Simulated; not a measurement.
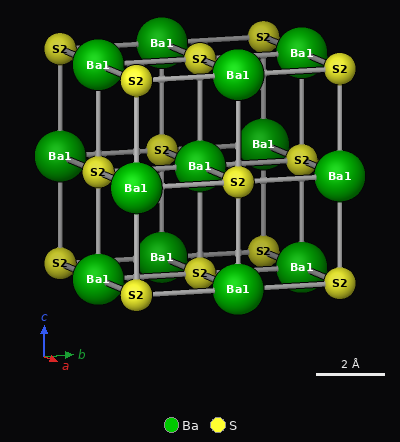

Fig. 1: The structure (ball-and-stick view of the cell 4 times as large as that of the calculation, set on its symmetry axes, seen slightly off an axis; atoms are numbered from 1 in the order of the input). An atom can appear more than once, as a periodic image.

**BaS: a changed input and its effect**

System: BaS (Fm-3m, 2 atoms in the cell).
Method of the first run: DFT PBE, scalar-relativistic, plane waves, PAW, no spin polarisation.

Text and figures count atoms from 1; the logs count them from 0 in places.

### The input, the first run
```yaml
crystal:
  lattice:
    - [0.0, 3.2086281686, 3.2086281686]
    - [3.2086281686, 0.0, 3.2086281686]
    - [3.2086281686, 3.2086281686, 0.0]
  atoms:
    - { symbol: Ba, position: [0.5, 0.5, 0.5] }
    - { symbol: S, position: [0.0, 0.0, 0.0] }
basis:
  ecutwfc: 420
  ecutrho_ratio: 4
kpoints:
  mp_grid: { grid: [10, 10, 10] }
hamiltonian:
  xc: pbe
scf:
  occupations: { method: gaussian, width: 0.05 }
output:
  forces: true
  stress: true
  eigenvalues: true
```

Command:
```bash
dft run input.yaml --threads 2 --pin off --max-ram 2662MiB --backend cpu --events-out ev --progress --plain --runs-dir out
```

Hardware: 2 threads of Arm Neoverse V2, 24 GiB of memory available, shared host.

### Output, shortened to warnings, some set-up lines, iterations and results (the first run)
```
Basis set: ecut = 420 eV, 1243 PW (Γ), exchange–correlation on 64×64×64 points (8 copies of the dense FFT grid, shifted against one another)
Symmetry: 48 space group operations
k-points: 47 of 1000
Initial density: superposition of atomic densities (neutral atoms: chi_scale 0, normalization atom), corrected by the library's trained network
[...]
SCF iter   1: F=—  HF=-6855.864282 eV  |F-HF|=—  |Δ(HF+E_count)|=         —  Δρ=6.84e-4  dr2=7.34e-4  ethr=1.77e-3  ⟨swp⟩=9.2  Hψ=4650  notcnv=0
SCF iter   2: F=—  HF=-6855.863911 eV  |F-HF|=—  |Δ(HF+E_count)|=   3.71e-4  Δρ=2.01e-4  dr2=1.84e-5  ethr=4.59e-6  ⟨swp⟩=2.3  Hψ=1287  notcnv=0
SCF iter   3: F=—  HF=-6855.863918 eV  |F-HF|=—  |Δ(HF+E_count)|=   7.14e-6  Δρ=9.02e-5  dr2=3.64e-6  ethr=1.15e-7  ⟨swp⟩=2.3  Hψ=884  notcnv=0
SCF iter   4: F=-6855.863923 eV  HF=-6855.863923 eV  |F-HF|=2.35e-8  |Δ(HF+E_count)|=   5.24e-6  Δρ=7.87e-6  dr2=3.59e-8  ethr=2.27e-8  ⟨swp⟩=3.0  Hψ=938  notcnv=0
SCF iter   5: F=-6855.863924 eV  HF=-6855.863924 eV  |F-HF|=2.47e-10  |Δ(HF+E_count)|=   3.81e-8  Δρ=2.06e-6  dr2=3.72e-9  ethr=2.24e-10  ⟨swp⟩=2.5  Hψ=909  notcnv=0
SCF iter   6: F=-6855.863924 eV  HF=-6855.863924 eV  |F-HF|=3.13e-10  |Δ(HF+E_count)|=   1.76e-9  Δρ=6.35e-7  dr2=4.57e-10  ethr=2.32e-11  ⟨swp⟩=2.6  Hψ=2065  notcnv=0
SCF 1 converged in 6 iterations: F = -6855.863924 eV  dr2 = 4.57e-10
SCF converged after 6 iterations
Free energy (F): -6855.863924 eV
Harris-Foulkes:  -6855.863924 eV  (|F-HF|=3.13e-10)
Internal energy: -6855.863924 eV  (E = F + TS)
E sigma→0 (E₀):  -6855.863924 eV
Fermi energy:    6.773175 eV
--- Per-component energies (eV) ---
  E_band       = -53.269229
  E_kinetic    = 276.129777
  E_local      = -407.331076  (includes V_loc(G=0)·N_el)
  E_nonlocal   = 85.139779
  E_hartree    = 129.125051
  E_xc         = -266.542362
  E_vxc        = -224.767848  (∫ρ·V_xc dr)
  E_paw        = -5826.090015  (= ΣΔE_a)
  E_vpaw       = -40.689807  (= ΣTr[D̂ρ^β])
  E_aug_tail   = -0.000000  (compensation charges beyond the density's cutoff)
  E_ewald      = -846.295077
  E_smearing   = -0.000000  (= −TS)
  E_closure    = 0.000000  (closes the sum)
  Σ components = -6855.863924   (vs F -6855.863924, Δ=0.00e0)
--- Forces (eV/Å), atoms counted from 1 ---
  atom   1  Ba     0.00000000    -0.00000000     0.00000000
  atom   2  S     -0.00000000     0.00000000     0.00000000
  max |Σ_I F_I| component: 7.43e-30 eV/Å
--- Stress (GPa, compression-positive) ---
        0.219944       0.000000      -0.000000
        0.000000       0.219944      -0.000000
       -0.000000       0.000000       0.219944
  P = ⅓ Tr σ = 0.2199 GPa (2.199 kbar)
```

For the second run the input was changed thus:
```diff
-    - [0.0, 3.2086281686, 3.2086281686]
-    - [3.2086281686, 0.0, 3.2086281686]
-    - [3.2086281686, 3.2086281686, 0.0]
+    - [0.0, 3.2043613708, 3.2043613708]
+    - [3.2043613708, 0.0, 3.2043613708]
+    - [3.2043613708, 3.2043613708, 0.0]
```

Predict how the results change.

With the same functional and potentials, the second run lies 0.25 meV per atom higher. The pressure goes from 0.22 to 0.39 GPa. The volume per atom goes from 33.03 to 32.90 Å³. The number of SCF iterations is the same.

### Output, shortened to warnings, some set-up lines, iterations and results (the second run)
```
Basis set: ecut = 420 eV, 1243 PW (Γ), exchange–correlation on 64×64×64 points (8 copies of the dense FFT grid, shifted against one another)
Symmetry: 48 space group operations
k-points: 47 of 1000
Initial density: superposition of atomic densities (neutral atoms: chi_scale 0, normalization atom), corrected by the library's trained network
[...]
SCF iter   1: F=—  HF=-6855.863812 eV  |F-HF|=—  |Δ(HF+E_count)|=         —  Δρ=6.93e-4  dr2=7.51e-4  ethr=1.77e-3  ⟨swp⟩=9.4  Hψ=4668  notcnv=0
SCF iter   2: F=—  HF=-6855.863407 eV  |F-HF|=—  |Δ(HF+E_count)|=   4.05e-4  Δρ=2.02e-4  dr2=1.82e-5  ethr=4.70e-6  ⟨swp⟩=2.2  Hψ=1279  notcnv=0
SCF iter   3: F=—  HF=-6855.863416 eV  |F-HF|=—  |Δ(HF+E_count)|=   8.34e-6  Δρ=9.21e-5  dr2=3.91e-6  ethr=1.13e-7  ⟨swp⟩=2.4  Hψ=890  notcnv=0
SCF iter   4: F=—  HF=-6855.863421 eV  |F-HF|=—  |Δ(HF+E_count)|=   5.49e-6  Δρ=1.05e-5  dr2=1.07e-7  ethr=2.44e-8  ⟨swp⟩=3.0  Hψ=920  notcnv=0
SCF iter   5: F=-6855.863421 eV  HF=-6855.863421 eV  |F-HF|=7.98e-9  |Δ(HF+E_count)|=   6.99e-9  Δρ=3.16e-6  dr2=1.28e-8  ethr=6.66e-10  ⟨swp⟩=2.5  Hψ=844  notcnv=0
SCF iter   6: F=-6855.863421 eV  HF=-6855.863421 eV  |F-HF|=4.39e-10  |Δ(HF+E_count)|=  8.92e-10  Δρ=7.79e-7  dr2=6.51e-10  ethr=8.00e-11  ⟨swp⟩=3.0  Hψ=2186  notcnv=0
SCF 1 converged in 6 iterations: F = -6855.863421 eV  dr2 = 6.51e-10
SCF converged after 6 iterations
Free energy (F): -6855.863421 eV
Harris-Foulkes:  -6855.863421 eV  (|F-HF|=4.39e-10)
Internal energy: -6855.863421 eV  (E = F + TS)
E sigma→0 (E₀):  -6855.863421 eV
Fermi energy:    6.807407 eV
--- Per-component energies (eV) ---
  E_band       = -52.598342
  E_kinetic    = 276.243922
  E_local      = -405.838492  (includes V_loc(G=0)·N_el)
  E_nonlocal   = 85.154691
  E_hartree    = 128.683662
  E_xc         = -266.588244
  E_vxc        = -224.829899  (∫ρ·V_xc dr)
  E_paw        = -5826.096990  (= ΣΔE_a)
  E_vpaw       = -40.695679  (= ΣTr[D̂ρ^β])
  E_aug_tail   = -0.000000  (compensation charges beyond the density's cutoff)
  E_ewald      = -847.421969
  E_smearing   = -0.000000  (= −TS)
  E_closure    = -0.000000  (closes the sum)
  Σ components = -6855.863421   (vs F -6855.863421, Δ=0.00e0)
--- Forces (eV/Å), atoms counted from 1 ---
  atom   1  Ba     0.00000000    -0.00000000     0.00000000
  atom   2  S     -0.00000000     0.00000000    -0.00000000
  max |Σ_I F_I| component: 4.86e-30 eV/Å
--- Stress (GPa, compression-positive) ---
        0.392025       0.000000       0.000000
        0.000000       0.392025       0.000000
       -0.000000       0.000000       0.392025
  P = ⅓ Tr σ = 0.3920 GPa (3.920 kbar)
```

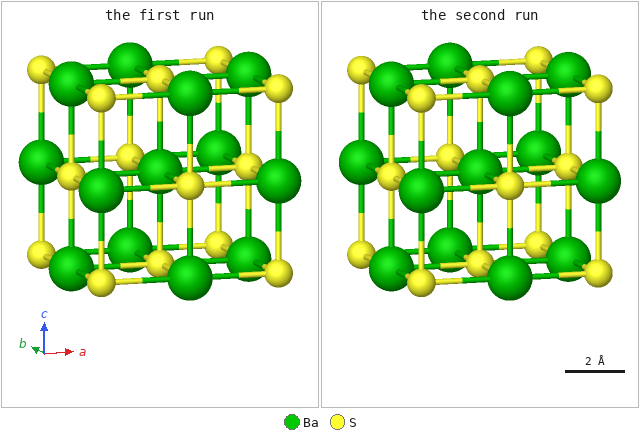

Fig. 2: The two input geometries at one scale (ball-and-stick view of the cell 4 times as large as that of the calculation, set on its symmetry axes, seen slightly off an axis). No atom moves by more than 0.005 Å relative to the cell. Cell: a = b = c 6.417 → 6.409 Å (−0.1 %). Volume −0.4 %. Among the contacts that change: Ba–S 3.209 → 3.204 Å.

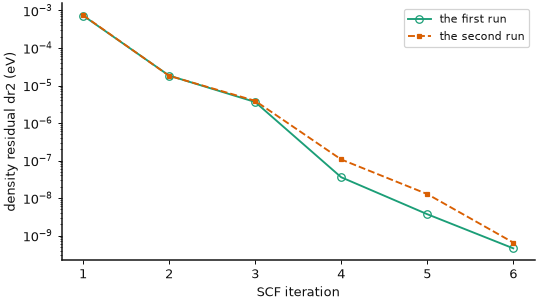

Fig. 3: Convergence of the two runs: density residual dr2 against the SCF iteration. The first run takes 6 iterations in all, and the second run takes 6.

### The two runs side by side

| quantity | the first run | the second run |
| --- | --- | --- |
| outcome | converged | converged |
| free energy per atom (eV) | −3427.9320 | −3427.9317 |
| gap on the mesh (eV) | 2.23 | 2.22 |
| pressure (GPa) | 0.22 | 0.39 |
| volume per atom (Å³) | 33.03 | 32.90 |
| largest force (eV/Å) | 0.000 | 0.000 |
| SCF iterations | 6 | 6 |
| irreducible k-points | 47 | 47 |
| plane waves at Γ | 1243 | 1243 |
| wall time (shared host) | 1.4 s | 1.4 s |
